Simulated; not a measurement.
## Barriers and T(E) in SiC/AlN/ZrN

Aim: where the metal's Fermi level sits in the semiconductor's gap in SiC/AlN/ZrN, and what the stack passes. The semiconductor is SiC zinc blende(111), undoped, with its far face capped by hydrogen, and the metal is ZrN rock salt(111), with AlN zinc blende(111) between them (whole bilayers). After relaxation the nearest pair at the metal is Zr–Al at 3.25 Å, at a slant. The common net has a side of 3.097 Å, which strains the semiconductor by +0.0 %, the layer between by -0.5 % and the metal by -4.8 %, against typed lattice constants near PBE's. The first steps treat the bulk crystals alone.

Main program and level: unnamed code; PBE DFT, plane waves, PAW files, in the first sound run; inputs show where later runs differ.

**1. The starting structure**

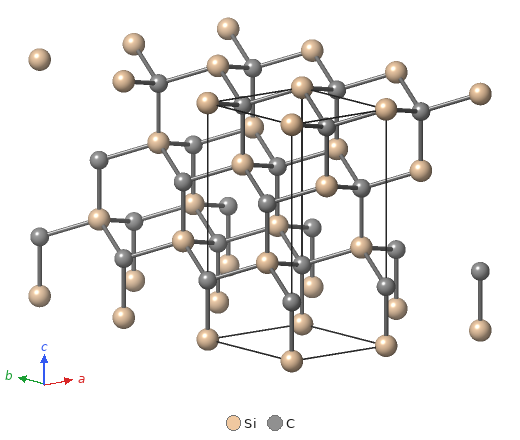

The starting structure, seen from a free direction (silicon light orange, carbon grey). 2×3×1 cells are drawn. Bonds to atoms that aren't drawn are left out. Some periodic images of atoms are drawn too.

**2. Layer spacing of the electrode, electrode SiC zinc blende(111)**

The electrode is held to the junction's net and relaxed along the normal; its spacing is used for the ideal lead layers.

File input.yaml:

```yaml
crystal:
  lattice:
    - [3.097, 0.0, 0.0]
    - [-1.5485, 2.6820806755, 0.0]
    - [0.0, 0.0, 7.5866014998]
  atoms:
    - { symbol: Si, position: [0.0, 0.0, 0.0] }
    - { symbol: C, position: [0.0, 0.0, 0.25] }
    - { symbol: Si, position: [0.3333333333, 0.6666666667, 0.3333333333] }
    - { symbol: C, position: [0.3333333333, 0.6666666667, 0.5833333333] }
    - { symbol: Si, position: [0.6666666667, 0.3333333333, 0.6666666667] }
    - { symbol: C, position: [0.6666666667, 0.3333333333, 0.9166666667] }
kpoints:
  mp_grid: { grid: [12, 12, 4] }
scf:
  occupations: { method: fermi_dirac, width: 0.1 }
  max_iter: 150
hamiltonian:
  xc: pbe
relax:
  f_tol: 0.01
  max_steps: 40
  cell: { fix: [a, b, angles] }
```

On the command line:

```sh
dft run input.yaml --threads 4 --pin off --max-ram 16384MiB --backend cpu --events-out ev --progress --plain --runs-dir out
```

Numbers of over 12 decimals in the logs are rounded to 6 here.

The log of the run:

```text
Engine: dft, aarch64-unknown-linux-gnu
Pseudopotentials: kind: paw
Pseudopotential: Si, paw, valence charge 4, recommended cutoff 420 eV (normal), Si.paw
Pseudopotential: C, paw, valence charge 4, recommended cutoff 420 eV (normal), C.paw
Functional definition: PBE
  parameter kappa = 0.804
  parameter beta = 0.066725
  exchange = pbe_x(kappa = kappa, mu = beta*pi^2/3)
  correlation = pbe_c(beta = beta)
Crystal: 6 atoms, lattice volume = 63.017 Å³
Basis set: ecut = 420 eV, 1225 PW (Γ), exchange–correlation on 48×48×108 points (8 copies of the dense FFT grid, shifted against one another)
Bands: 18, of which v1, the nominal top of the filled ones, is band 12 counted from 1 (11 counted from 0)
Symmetry: 18 space group operations
Space group: R3m (ITA 160), of the structure as read, at distance tolerance 4.0e-5 Å
k-points: 69 of 576 (time reversal used)
Non-local potential: Si, projectors of the file, l = 0: 2, l = 1: 2, l = 2: 2
Non-local potential: C, projectors of the file, l = 0: 2, l = 1: 2, l = 2: 1
PAW form: soft (Blöchl's): semilocal exchange-correlation on the pseudo side does not see the compensation charge
PAW one-centre angular grid: Si, 110 points (default); XC on 64 Gauss nodes
PAW one-centre angular grid: C, 110 points (default); XC on 64 Gauss nodes
Initial density: superposition of atomic densities (neutral atoms: chi_scale 0, normalization atom), corrected by the library's trained network
Initial wavefunctions: pseudopotential atomic-orbital guess
Functional: x = pbe(κ = 0.804, μ = 0.219515), c = pbe(β = 0.066725)
SCF iter   1: F=—  HF=-2661.480583 eV  |F-HF|=—  |Δ(HF+E_count)|=         —  Δρ=2.38e-3  dr2=3.80e-3  ethr=1.77e-3  ⟨swp⟩=5.7  Hψ=7146  notcnv=0
preconditioner: auto → none  [insulator: Δε(μ)=1.348 eV  Ē_g=11.854 eV  σ=0.100 eV  W_gap=1.00  n_scr=4 (ndim 8)  ℏωp=22.9 eV  f_vac=0.000  D(μ)=0.00/eV (n_scr^D=0)  ε∞_Penn≈4.7]
SCF iter   2: F=—  HF=-2661.480514 eV  |F-HF|=—  |Δ(HF+E_count)|=   6.86e-5  Δρ=5.54e-4  dr2=5.85e-5  ethr=1.58e-5  ⟨swp⟩=2.3  Hψ=2590  notcnv=0
SCF iter   3: F=—  HF=-2661.480679 eV  |F-HF|=—  |Δ(HF+E_count)|=   1.65e-4  Δρ=2.58e-4  dr2=1.20e-5  ethr=2.44e-7  ⟨swp⟩=2.8  Hψ=1980  notcnv=0
iter 4 did not close the SCF: its close was put off for the readings that it lacked (scf_convergence_deferred on its scf_iter line)
SCF iter   4: F=-2661.480725 eV  HF=-2661.480725 eV  |F-HF|=1.88e-7  |Δ(HF+E_count)|=   4.61e-5  Δρ=1.36e-5  dr2=5.17e-8  ethr=5.01e-8  ⟨swp⟩=2.0  Hψ=1946  notcnv=0
iter 5 did not close the SCF: its close was put off for the readings that it lacked (scf_convergence_deferred on its scf_iter line)
SCF iter   5: F=-2661.480725 eV  HF=-2661.480725 eV  |F-HF|=7.41e-10  |Δ(HF+E_count)|=   2.12e-7  Δρ=1.49e-6  dr2=9.24e-10  ethr=2.16e-10  ⟨swp⟩=2.0  Hψ=1968  notcnv=0
SCF iter   6: F=-2661.480725 eV  HF=-2661.480725 eV  |F-HF|=3.09e-11  |Δ(HF+E_count)|=  8.72e-10  Δρ=2.40e-7  dr2=2.16e-11  ethr=3.85e-12  ⟨swp⟩=1.4  Hψ=3467  notcnv=0
SCF 1 converged in 6 iterations: F = -2661.480725 eV  dr2 = 2.16e-11
  greatest PAW one-centre occupation: 0.643 electrons in one spin orbital (limit 2), on the C atom at site 5 (counted from 0), in its partial waves of l = 0
relax step   1: F+E_penalty+E_count = -2661.48072521 eV  Δ(F+E_penalty+E_count) = +0.000e0 eV  max|allowed force component| = 6.019e-4 eV/Å  Δτ_max = 0.0000 Å  P = -0.028 GPa  Ω = 63.017 Å³  fix = [a, b, alpha, beta, gamma]  reactions: a -0.015, b -0.015 GPa  (6 SCF iters, dr2 threshold 1.00e-7 eV, accepted)
Crystal: 6 atoms, lattice volume = 63.013 Å³
Initial density: handed on by an earlier stage of this run
Initial wavefunctions: those handed on with the density
iter 1 solved again at ethr=1.37e-9 eV; its pass at ethr=3.10e-3 eV (dr2=3.29e-7 eV) is discarded
SCF iter   1: F=—  HF=-2661.480711 eV  |F-HF|=—  |Δ(HF+E_count)|=         —  Δρ=2.20e-5  dr2=3.34e-7  ethr=1.37e-9  ⟨swp⟩=2.7  Hψ=6870  notcnv=0
preconditioner: auto → none  [insulator: Δε(μ)=1.373 eV  Ē_g=11.864 eV  σ=0.100 eV  W_gap=1.00  n_scr=4 (ndim 8)  ℏωp=22.9 eV  f_vac=0.000  D(μ)=0.00/eV (n_scr^D=0)  ε∞_Penn≈4.7]
SCF iter   2: F=—  HF=-2661.480735 eV  |F-HF|=—  |Δ(HF+E_count)|=   2.39e-5  Δρ=5.92e-6  dr2=1.72e-8  ethr=1.37e-9  ⟨swp⟩=2.0  Hψ=2070  notcnv=0
iter 3 did not close the SCF: its close was put off for the readings that it lacked (scf_convergence_deferred on its scf_iter line)
SCF iter   3: F=-2661.480735 eV  HF=-2661.480735 eV  |F-HF|=8.64e-11  |Δ(HF+E_count)|=   4.45e-9  Δρ=1.91e-6  dr2=1.30e-9  ethr=7.19e-11  ⟨swp⟩=2.1  Hψ=2054  notcnv=0
iter 4 did not close the SCF: its close was put off for the readings that it lacked (scf_convergence_deferred on its scf_iter line)
SCF iter   4: F=-2661.480735 eV  HF=-2661.480735 eV  |F-HF|=1.64e-11  |Δ(HF+E_count)|=  2.50e-11  Δρ=3.09e-7  dr2=2.37e-11  ethr=5.40e-12  ⟨swp⟩=2.0  Hψ=2072  notcnv=0
iter 5 did not close the SCF: its close was put off for the readings that it lacked (scf_convergence_deferred on its scf_iter line)
SCF iter   5: F=-2661.480735 eV  HF=-2661.480735 eV  |F-HF|=9.09e-13  |Δ(HF+E_count)|=  1.86e-11  Δρ=2.91e-8  dr2=3.26e-13  ethr=1.00e-12  ⟨swp⟩=1.0  Hψ=1242  notcnv=0
iter 6 did not close the SCF: its close was put off for the readings that it lacked (scf_convergence_deferred on its scf_iter line)
SCF iter   6: F=-2661.480735 eV  HF=-2661.480735 eV  |F-HF|=4.55e-13  |Δ(HF+E_count)|=  4.55e-13  Δρ=5.73e-9  dr2=1.10e-14  ethr=1.00e-12  ⟨swp⟩=1.0  Hψ=1242  notcnv=0
SCF iter   7: F=-2661.480735 eV  HF=-2661.480735 eV  |F-HF|=0.00e0  |Δ(HF+E_count)|=  1.36e-12  Δρ=1.24e-9  dr2=7.56e-16  ethr=1.00e-12  ⟨swp⟩=1.0  Hψ=2760  notcnv=0
SCF 2 converged in 7 iterations: F = -2661.480735 eV  dr2 = 7.56e-16
relax step   2: F+E_penalty+E_count = -2661.48073472 eV  Δ(F+E_penalty+E_count) = -9.504e-6 eV  max|allowed force component| = 1.022e-3 eV/Å  Δτ_max = 0.0000 Å  P = -0.011 GPa  Ω = 63.013 Å³  energy of the carried Pulay correction = +8.637e-6 eV  fix = [a, b, alpha, beta, gamma]  reactions: a -0.010, b -0.010 GPa  (7 SCF iters, dr2 threshold 7.10e-9 eV, accepted)
Initial wavefunctions: pseudopotential atomic-orbital guess (no wavefunctions were taken with the density)
iter 1 solved again at ethr=7.88e-8 eV; its pass at ethr=3.10e-3 eV (dr2=1.89e-5 eV) is discarded
SCF iter   1: F=—  HF=-2661.480711 eV  |F-HF|=—  |Δ(HF+E_count)|=         —  Δρ=4.10e-6  dr2=4.73e-9  ethr=7.88e-8  ⟨swp⟩=3.0  Hψ=10492  notcnv=0
eigensolver tolerance schedule: the retry pair's looser diagonalisation over-reported the residual by 3996.91 of it (diagonalisation noise at 0.11 of the residual, at the tolerance the schedule requests for it); recorded, not acted on — ethr = c·dr2/N_el stays at c = 1.0e-1
SCF iter   2: F=—  HF=-2661.480735 eV  |F-HF|=—  |Δ(HF+E_count)|=   2.40e-5  Δρ=2.24e-6  dr2=1.79e-9  ethr=1.97e-11  ⟨swp⟩=3.0  Hψ=2815  notcnv=0
SCF iter   3: F=—  HF=-2661.480735 eV  |F-HF|=—  |Δ(HF+E_count)|=  2.13e-10  Δρ=1.44e-6  dr2=6.54e-10  ethr=7.44e-12  ⟨swp⟩=1.0  Hψ=1242  notcnv=0
SCF iter   4: F=—  HF=-2661.480735 eV  |F-HF|=—  |Δ(HF+E_count)|=  4.27e-11  Δρ=9.20e-7  dr2=2.44e-10  ethr=2.73e-12  ⟨swp⟩=1.0  Hψ=1242  notcnv=0
SCF iter   5: F=—  HF=-2661.480735 eV  |F-HF|=—  |Δ(HF+E_count)|=  1.82e-12  Δρ=7.00e-7  dr2=1.37e-10  ethr=1.02e-12  ⟨swp⟩=1.0  Hψ=1242  notcnv=0
SCF iter   6: F=—  HF=-2661.480735 eV  |F-HF|=—  |Δ(HF+E_count)|=  9.09e-13  Δρ=5.39e-7  dr2=8.16e-11  ethr=1.00e-12  ⟨swp⟩=1.0  Hψ=1242  notcnv=0
iter 7 did not close the SCF: its close was put off for the readings that it lacked (scf_convergence_deferred on its scf_iter line)
SCF iter   7: F=-2661.480735 eV  HF=-2661.480735 eV  |F-HF|=1.82e-12  |Δ(HF+E_count)|=  9.09e-13  Δρ=2.86e-7  dr2=2.31e-11  ethr=1.00e-12  ⟨swp⟩=1.0  Hψ=1242  notcnv=0
iter 8 did not close the SCF: its close was put off for the readings that it lacked (scf_convergence_deferred on its scf_iter line)
SCF iter   8: F=-2661.480735 eV  HF=-2661.480735 eV  |F-HF|=4.55e-13  |Δ(HF+E_count)|=  9.09e-13  Δρ=1.04e-7  dr2=3.04e-12  ethr=1.00e-12  ⟨swp⟩=1.0  Hψ=1242  notcnv=0
iter 9 did not close the SCF: its close was put off for the readings that it lacked (scf_convergence_deferred on its scf_iter line)
SCF iter   9: F=-2661.480735 eV  HF=-2661.480735 eV  |F-HF|=4.55e-13  |Δ(HF+E_count)|=  9.09e-13  Δρ=3.64e-8  dr2=3.63e-13  ethr=1.00e-12  ⟨swp⟩=1.0  Hψ=1242  notcnv=0
iter 10 did not close the SCF: its close was put off for the readings that it lacked (scf_convergence_deferred on its scf_iter line)
SCF iter  10: F=-2661.480735 eV  HF=-2661.480735 eV  |F-HF|=1.36e-12  |Δ(HF+E_count)|=  4.55e-13  Δρ=3.81e-10  dr2=8.67e-17  ethr=1.00e-12  ⟨swp⟩=1.0  Hψ=1242  notcnv=0
SCF iter  11: F=-2661.480735 eV  HF=-2661.480735 eV  |F-HF|=9.09e-13  |Δ(HF+E_count)|=  9.09e-13  Δρ=4.02e-10  dr2=8.26e-17  ethr=1.00e-12  ⟨swp⟩=1.0  Hψ=2766  notcnv=0
SCF 3 converged in 11 iterations: F = -2661.480735 eV  dr2 = 8.26e-17
relax step   3: F+E_penalty+E_count = -2661.48073472 eV  Δ(F+E_penalty+E_count) = +2.274e-12 eV  max|allowed force component| = 1.022e-3 eV/Å  Δτ_max = 0.0000 Å  P = -0.012 GPa  Ω = 63.013 Å³  fix = [a, b, alpha, beta, gamma]  reactions: a -0.011, b -0.011 GPa  stress off target by 1.37e-2 GPa on what of the cell is left free  SCF on the basis re-selected at this cell (its energy is not comparable with the rows above)  (11 SCF iters)
basis re-selected at this cell: Δ(F+E_penalty+E_count) = +2.274e-12 eV, ΔP = -0.000 GPa vs the last step (what re-selecting the basis moved, of the pressure what is left beyond the Pulay correction that the steps carried, after the strain that the cell walked since its last selection, with what the two solves' SCF thresholds leave and, on support functions, any second-order correction that the steps lacked; it is no  [...]
SCF converged after 11 iterations
Free energy (F): -2661.480735 eV
Harris-Foulkes:  -2661.480735 eV  (|F-HF|=9.09e-13)
Internal energy: -2661.480680 eV  (E = F + TS)
E sigma→0 (E₀):  -2661.480708 eV
Entropy (-TS):   -0.000054 eV (-0.009 meV/atom)
Fermi energy:    10.071551 eV
--- Per-component energies (eV) ---
  E_band       = 82.509951
  E_kinetic    = 404.742827
  E_local      = -315.956988  (includes V_loc(G=0)·N_el)
  E_nonlocal   = 154.990211
  E_hartree    = 96.611039
  E_xc         = -315.708293
  E_vxc        = -327.066085  (∫ρ·V_xc dr)
  E_paw        = -1836.062422  (= ΣΔE_a)
  E_vpaw       = -27.422126  (= ΣTr[D̂ρ^β])
  E_aug_tail   = 0.000034  (compensation charges beyond the density's cutoff)
  E_ewald      = -850.097088
  E_smearing   = -0.000054  (= −TS)
  E_closure    = 0.000000  (closes the sum)
  Σ components = -2661.480735   (vs F -2661.480735, Δ=0.00e0)
--- Forces (eV/Å), atoms counted from 1 ---
  atom   1  Si    -0.00000000     0.00000000     0.00102225
  atom   2  C      0.00000000    -0.00000000    -0.00102214
  atom   3  Si    -0.00000000     0.00000000     0.00102225
  atom   4  C      0.00000000    -0.00000000    -0.00102214
  atom   5  Si    -0.00000000     0.00000000     0.00102225
  atom   6  C      0.00000000    -0.00000000    -0.00102214
  max |Σ_I F_I| component: 3.54e-7 eV/Å
--- Stress (GPa, compression-positive) ---
       -0.010601       0.000000      -0.000000
        0.000000      -0.010601      -0.000000
       -0.000000      -0.000000      -0.013740
  P = ⅓ Tr σ = -0.0116 GPa (-0.116 kbar)
--- Relaxed structure (2 steps of the walk, 2 accepted, 1 SCFs on fresh bases) ---
  F+E_penalty+E_count = -2661.48073472 eV   max|allowed force component| = 1.022e-3 eV/Å   (the final SCF, on the basis selected at the relaxed cell)
  cell:  # Å, volume = 63.0125 Å³
    - [3.097000, 0, 0]
    - [-1.548500, 2.682081, 0]
    - [0, 0, 7.586017]
  atoms:
    - { symbol: Si, position: [0, 0, -3.873759538431512e-6] }
    - { symbol: C, position: [0, 0, 0.250004] }
    - { symbol: Si, position: [0.333333, 0.666667, 0.333329] }
    - { symbol: C, position: [0.333333, 0.666667, 0.583337] }
    - { symbol: Si, position: [0.666667, 0.333333, 0.666663] }
    - { symbol: C, position: [0.666667, 0.333333, 0.916671] }
```

The job ended after 5.1 s (4 threads of Arm Neoverse V2, shared host; peak memory 0.42 GiB; 19 s of CPU time).

Little changed from the start: no atom moved by 0.005 Å and no cell edge by 0.1 %.

This step gave:

- free energy: -2661.4807 eV
- Fermi energy: 10.07 eV
- pressure: -0.01165 GPa

(Part 1 of 6 ends here.)

[Logs are printed without paths, hosts, clocks, repeated set-up lines and the standing remarks that a program may print on its own settings, such as how far it seeks lower states.]

[Hosts, paths, dates, database ids (printed as entryN), source tags and the programs' standing remarks are cut or masked in the printed files.]
